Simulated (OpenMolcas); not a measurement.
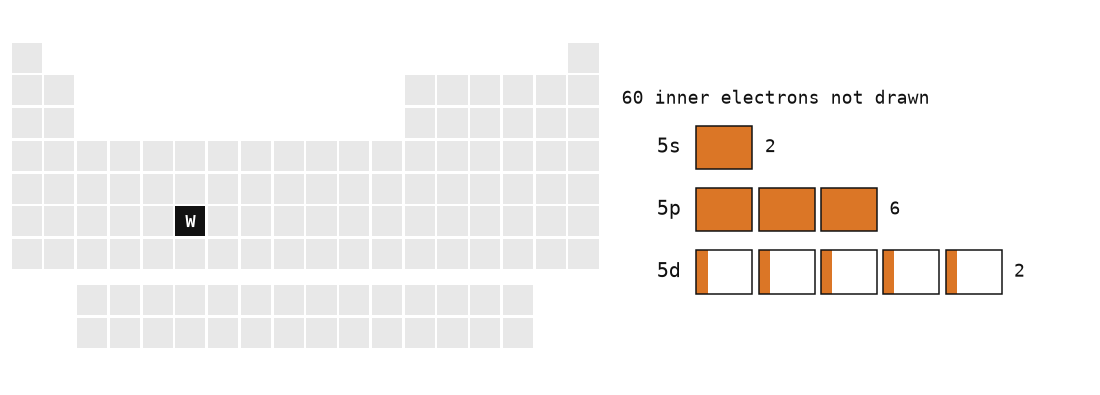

*Left, the place of tungsten in the periodic table; right, the outer shells of the leading configuration of the lowest level: a box for each of the 2l + 1 orbitals, shaded by the share of the shell that is filled, with the electron count at the right.*

## Multiconfigurational calculation: W⁴⁺ complex (part 1 of 2)

- system: W⁴⁺ with 6 ligands (Br; octahedron, 2.75 Å), neutralised by 6 outer point charges of +0.33 e, whose field is part of the energies.
- method: state-averaged CASSCF, active space 2 electrons in the shell 5d, basis ANO-RCC-VTZP on the metal and ANO-RCC-VDZP on the ligands, DKH2 scalar Hamiltonian, spin-orbit coupling by RASSI with atomic mean-field integrals (OpenMolcas)

## Input file
```
&GATEWAY
Coord
7

W 0.0 0.0 0.0
Br 2.750000 0.000000 0.000000
Br 0.000000 2.750000 0.000000
Br -2.750000 0.000000 0.000000
Br 0.000000 -2.750000 0.000000
Br 0.000000 0.000000 2.750000
Br 0.000000 0.000000 -2.750000
Basis=W.ANO-RCC-VTZP,Br.ANO-RCC-VDZP
Group=XYZ
NoMove
AngMom=0.0 0.0 0.0
AMFI
RICD
XField
3 Angstrom 0
5.350000 0.000000 0.000000 0.333333
0.000000 5.350000 0.000000 0.333333
0.000000 0.000000 5.350000 0.333333
&SEWARD
&RASSCF
FileOrb=start.orb
Symmetry=1
Spin=3
nActEl=2 0 0
Inactive=69 73
Ras2=5 0
CIRoot=10 10 1
SDav=10
CIMx=300
Iter=150 100
PrWF=0.3
OrbListing=Nothing
MaxOrb=0
LevShft=1.0
>>> COPY $Project.JobIph JOB001
&RASSCF
FileOrb=start.orb
Symmetry=1
Spin=1
nActEl=2 0 0
Inactive=69 73
Ras2=5 0
CIRoot=15 15 1
SDav=15
CIMx=300
Iter=150 100
PrWF=0.3
OrbListing=Nothing
MaxOrb=0
LevShft=1.0
>>> COPY $Project.JobIph JOB002
&RASSI
NrOfJobIphs=2 10 15
1 2 3 4 5 6 7 8 9 10
1 2 3 4 5 6 7 8 9 10 11 12 13 14 15
IphNames
JOB001
JOB002
EJob
SpinOrbit
DIPRint=1.0
SOCoupling=1000.0
Subsets=2
Property=9
'ANGMOM' 1 'ANGMOM' 2 'ANGMOM' 3 'MLTPL  1' 1 'MLTPL  1' 2 'MLTPL  1' 3
'AMFI' 1 'AMFI' 2 'AMFI' 3
SOProperty=3
'ANGMOM' 1 'ANGMOM' 2 'ANGMOM' 3
```

The file start.orb holds starting orbitals from an earlier step. A driver script formed the levels outside the program, from RASSI's spin-orbit matrix and the active-space energies, averaged over the components of each term or state.

Hardware: 1 thread of Arm Neoverse V1, 24 GiB of memory available, shared host.

Run as:
```bash
OMP_NUM_THREADS=1 MOLCAS_MEM=2457 MOLCAS_PROJECT=a pymolcas a.inp > a.log  # once for each step of the input, in one work folder
```

## Log (extracts)
```
--- SEWARD ---
Basis set label: W.ANO-RCC...8S7P5D3F2G1H.

      Electronic valence basis set:
      ------------------
      Associated Effective Charge  74.000000 au
      Associated Actual Charge     74.000000 au
      Nuclear Model: Point charge

      Shell  nPrim  nBasis  Cartesian Spherical Contaminant
         s      24       8        X
         p      21       7        X
         d      15       5                 X
         f      11       3                 X
         g       4       2                 X
         h       2       1                 X
                  Relativistic Douglas-Kroll-Hess integrals:
                    - DKH order of Hamiltonian: 2
                    - DKH order of Properties : 0
                  Atomic mean-field integrals
--- RASSCF ---
Wave function specifications:
      -----------------------------

      Number of closed shell electrons         284
      Number of electrons in active shells       2
      Max number of holes in RAS1 space          0
      Max nr of electrons in RAS3 space          0
      Number of inactive orbitals              142
      Number of active orbitals                  5
      Number of secondary orbitals             119
      Spin quantum number                      1.0
      State symmetry                             1
Orbital specifications:
      -----------------------

      Symmetry species                           1   2
                                                ag  au
      Frozen orbitals                            0   0
      Inactive orbitals                         69  73
      Active orbitals                            5   0
      RAS1 orbitals                              0   0
      RAS2 orbitals                              5   0
      RAS3 orbitals                              0   0
      Secondary orbitals                        58  61
      Deleted orbitals                           0   0
      Number of basis functions                132 134
      Number of CSFs                            10
      Number of root(s) required                10
      Iter CI   SX   CI       RASSCF       Energy    max ROT     max BLB   max BLB  Level Ln srch  Step   QN
          iter iter root      energy       change     param      element    value   shift minimum  type update
 Nr of preliminary CI iterations:   1
      Total energies have been shifted. Add               -31000.00 au
        1   1   17    0  -753.08725029    0.00E+00  -9.74E-02   26  81 2  2.64E-01*  1.21   0.00    SX    NO
        2   1   18    0  -753.67270748   -5.85E-01* -8.81E-02   64  72 1  1.81E-01*  1.00   0.00    SX    NO
        3   1   18    0  -753.91011480   -2.37E-01* -6.84E-02   64  72 1  1.31E-01*  0.86   0.00    SX    NO
        4   1   18    0  -753.99349659   -8.34E-02*  3.97E-02   64  72 1  7.35E-02*  0.76   0.00    SX    NO
        5   1   17    0  -754.02183191   -2.83E-02*  5.04E-02   64  72 1  4.65E-02*  0.77   1.65    QN   YES
        6   1   17    0  -754.03740350   -1.56E-02*  1.64E-02   26  81 2 -1.36E-02*  0.79   1.12    QN   YES
        7   1   15    0  -754.03963854   -2.24E-03*  1.01E-02   22  84 1 -7.07E-03*  0.79   1.45    QN   YES
        8   1   15    0  -754.04027908   -6.41E-04* -2.85E-03   22  84 1 -3.70E-03*  0.79   1.35    QN   YES
        9   1   13    0  -754.04039766   -1.19E-04* -1.26E-03   22  84 1 -1.68E-03*  0.78   1.36    QN   YES
       10   1   12    0  -754.04042591   -2.83E-05* -6.71E-04   22  84 1 -6.45E-04*  0.78   1.43    QN   YES
       11   1   12    0  -754.04043374   -7.83E-06*  3.97E-04   18  82 2 -3.21E-04*  0.78   1.34    QN   YES
       12   1   10    0  -754.04043545   -1.71E-06*  1.69E-04   46  71 1  1.65E-04*  0.78   1.42    QN   YES
       13   1    9    0  -754.04043594   -4.91E-07*  1.26E-04   46  71 1  1.01E-04*  0.78   1.46    QN   YES
       14   1    9    0  -754.04043612   -1.75E-07*  8.98E-05   22  84 1  5.87E-05   0.78   1.52    QN   YES
       15   1    8    0  -754.04043619   -7.07E-08*  4.81E-05   22  84 1  4.06E-05   0.78   1.48    QN   YES
       16   1    8    0  -754.04043621   -2.45E-08* -1.67E-05   22  84 1  2.05E-05   0.78   1.42    QN   YES
       17   1    7    0  -754.04043622   -6.59E-09  -6.54E-06   44  81 2  8.86E-06   0.78   1.34    QN   YES
      Convergence after 17 iterations
       18   1    7    0  -754.04043622   -1.39E-09  -6.54E-06   19  83 2 -4.91E-06   0.78   1.34    QN   YES
      Natural orbitals and occupation numbers for root  1
      sym 1:   0.975764   0.024236   0.024236   0.975764  -0.000000
      Natural orbitals and occupation numbers for root  2
      sym 1:   0.975500   0.975500   0.024500   0.024500  -0.000000
      Natural orbitals and occupation numbers for root  3
      sym 1:   0.024254   0.975746  -0.000000   0.975746   0.024254
::    RASSCF root number  1 Total energy: -31754.10792095
::    RASSCF root number  2 Total energy: -31754.10792095
::    RASSCF root number  3 Total energy: -31754.10792095
::    RASSCF root number  4 Total energy: -31754.03748096
::    RASSCF root number  5 Total energy: -31754.03748096
::    RASSCF root number  6 Total energy: -31754.03748096
::    RASSCF root number  7 Total energy: -31754.00324476
::    RASSCF root number  8 Total energy: -31754.00324476
::    RASSCF root number  9 Total energy: -31754.00324476
::    RASSCF root number 10 Total energy: -31753.95842220
--- RASSCF ---
Wave function specifications:
      -----------------------------

      Number of closed shell electrons         284
      Number of electrons in active shells       2
      Max number of holes in RAS1 space          0
      Max nr of electrons in RAS3 space          0
      Number of inactive orbitals              142
      Number of active orbitals                  5
      Number of secondary orbitals             119
      Spin quantum number                      0.0
      State symmetry                             1
Orbital specifications:
      -----------------------

      Symmetry species                           1   2
                                                ag  au
      Frozen orbitals                            0   0
      Inactive orbitals                         69  73
      Active orbitals                            5   0
      RAS1 orbitals                              0   0
      RAS2 orbitals                              5   0
      RAS3 orbitals                              0   0
      Secondary orbitals                        58  61
      Deleted orbitals                           0   0
      Number of basis functions                132 134
      Number of CSFs                            15
      Number of root(s) required                15
      Iter CI   SX   CI       RASSCF       Energy    max ROT     max BLB   max BLB  Level Ln srch  Step   QN
          iter iter root      energy       change     param      element    value   shift minimum  type update
 Nr of preliminary CI iterations:   1
      Total energies have been shifted. Add               -31000.00 au
        1   1   11    0  -753.99899120    0.00E+00  -9.11E-03   73  88 1 -4.94E-03*  0.77   0.00    SX    NO
        2   1   11    0  -753.99946337   -4.72E-04*  5.01E-03   62  74 1 -3.45E-03*  0.77   0.00    SX    NO
        3   1   11    0  -753.99963977   -1.76E-04*  3.01E-03   62  74 1 -2.34E-03*  0.77   0.00    SX    NO
        4   1   11    0  -753.99971319   -7.34E-05*  1.78E-03   64  73 1 -1.72E-03*  0.77   0.00    SX    NO
        5   1   11    0  -753.99974563   -3.24E-05*  2.63E-03   64  73 1 -1.24E-03*  0.77   2.50    LS   YES
        6   1   11    0  -753.99976955   -2.39E-05* -1.02E-03   61  77 2 -1.26E-03*  0.77   1.33    QN   YES
        7   1   10    0  -753.99977318   -3.63E-06*  2.16E-04   61  77 2  1.18E-03*  0.77   0.79    QN   YES
        8   1    9    0  -753.99977468   -1.51E-06* -3.11E-04   61  84 1 -2.97E-04*  0.77   1.26    QN   YES
        9   1    8    0  -753.99977522   -5.37E-07* -2.95E-04   55  75 2 -1.95E-04*  0.77   1.95    LS   YES
       10   1    9    0  -753.99977533   -1.09E-07* -9.71E-05   61  77 2 -3.54E-04*  0.77   0.77    QN   YES
       11   1    8    0  -753.99977546   -1.31E-07*  7.26E-05   62  74 1  8.55E-05   0.77   1.52    QN   YES
       12   1    7    0  -753.99977551   -4.78E-08*  6.38E-05   61  77 2  5.64E-05   0.77   1.69    QN   YES
       13   1    6    0  -753.99977553   -1.79E-08* -4.25E-05   61  77 2  5.74E-05   0.77   1.50    QN   YES
       14   1    6    0  -753.99977553   -5.90E-09   9.67E-06   61  84 1  1.91E-05   0.77   1.36    QN   YES
      Convergence after 14 iterations
       15   1    6    0  -753.99977553   -1.23E-09   9.67E-06   61  84 1  1.02E-05   0.77   1.36    QN   YES
      Natural orbitals and occupation numbers for root  1
      sym 1:   0.024789   0.931080   0.011076   1.033055   0.000001
      Natural orbitals and occupation numbers for root  2
      sym 1:   0.000003   0.873930   1.083117   0.006821   0.036129
      Natural orbitals and occupation numbers for root  3
      sym 1:   0.000000   0.022619   0.941051   1.024762   0.011567
::    RASSCF root number  1 Total energy: -31754.06488582
::    RASSCF root number  2 Total energy: -31754.06488582
::    RASSCF root number  3 Total energy: -31754.06488582
::    RASSCF root number  4 Total energy: -31754.06374978
::    RASSCF root number  5 Total energy: -31754.06374978
::    RASSCF root number  6 Total energy: -31754.01311050
::    RASSCF root number  7 Total energy: -31753.99649651
::    RASSCF root number  8 Total energy: -31753.99649651
::    RASSCF root number  9 Total energy: -31753.99649651
::    RASSCF root number 10 Total energy: -31753.98630604
::    RASSCF root number 11 Total energy: -31753.98630604
::    RASSCF root number 12 Total energy: -31753.98630604
::    RASSCF root number 13 Total energy: -31753.92017663
::    RASSCF root number 14 Total energy: -31753.92017663
::    RASSCF root number 15 Total energy: -31753.87260458
```

(Continued in part 2.) Outcome of the run: converged.

Run time: the OpenMolcas run behind this (7 atoms in its input) took 3.4 min on one thread of Arm Neoverse V1. The machine was shared with other jobs, which can slow a run.
